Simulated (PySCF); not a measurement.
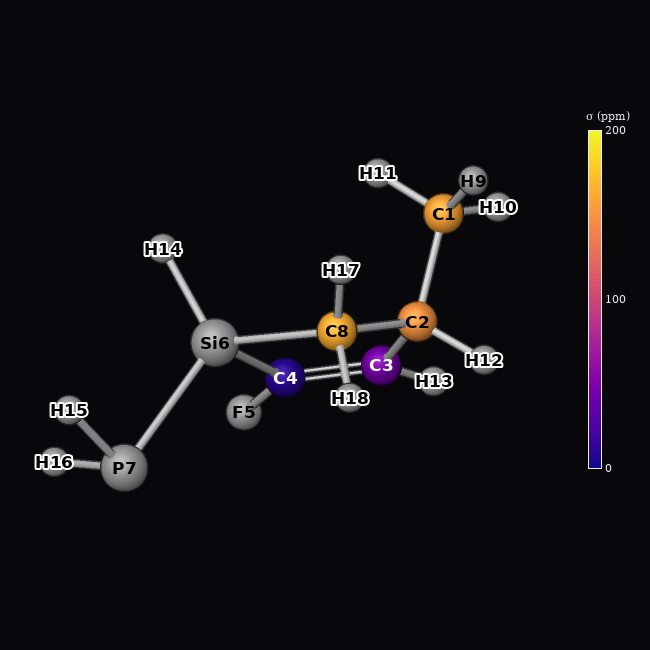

Atoms are coloured by their isotropic NMR shieldings (C only, the others grey). Computed geometry: GFN2-xTB optimisation. No frequency run is at hand to confirm it as a minimum. Method: GIAO PBE0/pcSseg-1 NMR shielding, non-relativistic, gas phase (PySCF 2.14.0).

Give the isotropic NMR shieldings of the C atoms atom by atom.

| atom | σ (ppm) |
| --- | --- |
| C1 | 158.8 |
| C2 | 149.3 |
| C3 | 45.6 |
| C4 | 9.0 |
| C8 | 164.5 |

The geometry is semi-empirical. Around P, Si such bond lengths and angles can be off by a tenth of an ångström or more and by several degrees, and values that hang on the shape move with them.

Timing: the PBE0/pcSseg-1 NMR shielding run behind this (18 atoms in its input) took 40 s of wall time on one thread of Arm Neoverse V1, with a peak memory of 0.9 GiB. The host was shared, so the time is rough.
